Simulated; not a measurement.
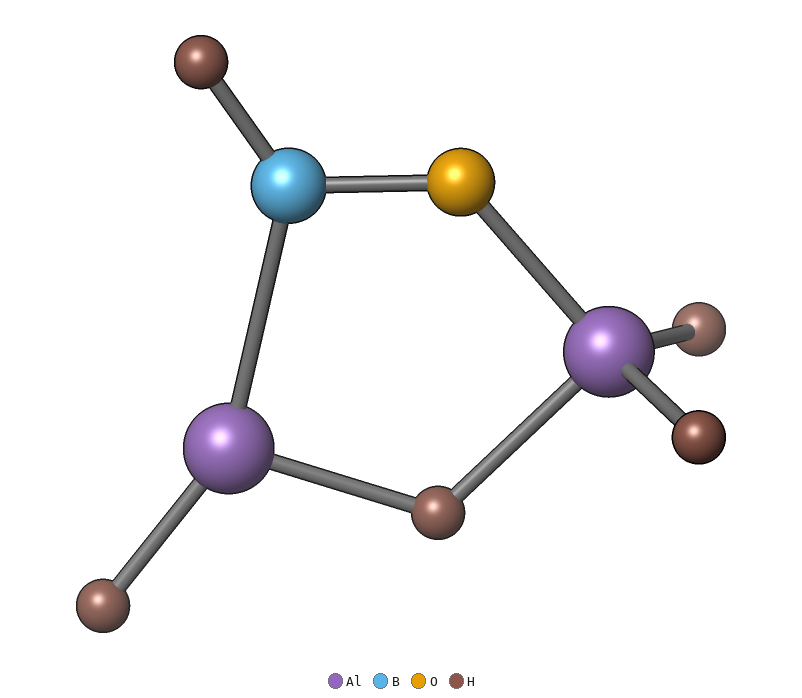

The computed structure is the end point of a PBE0-D4/def2-TZVP optimisation. No frequency run is at hand to confirm it as a minimum. Method: RKS PBE0-D4/def2-TZVPP.

Question: What is the LUMO energy (Kohn–Sham orbital)?

Answer: −2.77 eV.

Question: Estimate the HOMO energy (Kohn–Sham orbital).

Answer: −6.94 eV.

Question: Give the dispersion correction at this level.

Answer: −14.7 kJ/mol.

The PBE0-D4/def2-TZVPP run behind this (9 atoms in its input) needed 3.4 s (wall time) on 2 threads of Arm Neoverse V2. The host was shared, and the program was a development build.
